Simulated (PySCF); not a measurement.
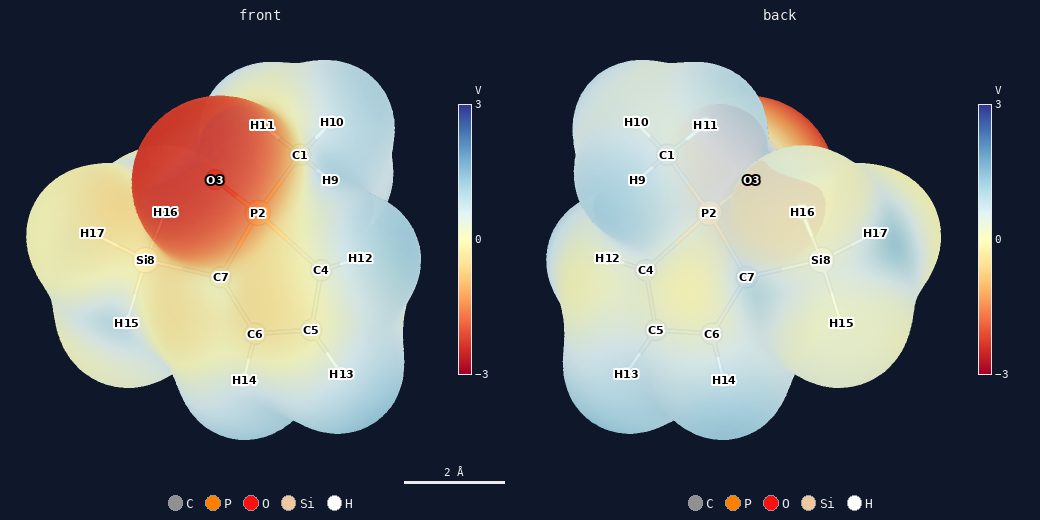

Figure. C5H9OPSi. The electrostatic potential painted on the density surface at 0.002 e/bohr³, seen from the front and from behind; the colour scale runs from red (negative) to blue (positive).

Geometry: GFN2-xTB.

Theory: PBE0/def2-SVPD, SCF density, gas phase in PySCF 2.14.0.

The calculation's input:

```
{"job": {"kind": "uv", "xc": "PBE0", "basis": "def2-SVPD", "nstates": 6, "ntriplets": 2}, "charge": 0, "multiplicity": 1}
C     -0.582032    -2.040828     0.230915
P     -0.652183    -0.316950     0.849642
O     -0.647047    -0.223709     2.314755
C     -2.005726     0.508235    -0.045549
C     -1.478566     1.382997    -0.907055
C     -0.023448     1.438685    -0.920787
C      0.609442     0.618805    -0.069876
Si     2.437067     0.382760     0.247089
H     -0.553995    -2.080548    -0.853547
H     -1.460340    -2.564374     0.605361
H      0.308695    -2.504315     0.651765
H     -3.054862     0.329096     0.112323
H     -2.054825     2.022220    -1.559585
H      0.486055     2.117541    -1.588781
H      3.154568     1.346800    -0.588652
H      2.787902    -0.986228    -0.152231
H      2.722297     0.581843     1.664303
```

Command:

```sh
OMP_NUM_THREADS=1 python probes_run.py task.json out
```

**Which sites attract a positive test charge, and which a negative one?**

A positive charge is drawn to the negative regions and a negative charge to the positive ones. The most negative region (about −2.4 V) lies over O3, the most positive (about +1.3 V) over Si8, H12, H13 and H14. O3 is a likely acceptor of a hydrogen bond.

Cost: a run of the TDDFT PBE0/def2-SVPD calculation behind this (17 atoms in its input) took 48 s of wall time on one thread of AMD EPYC 7B13, with a peak memory of 0.96 GiB. The host was shared with other jobs.
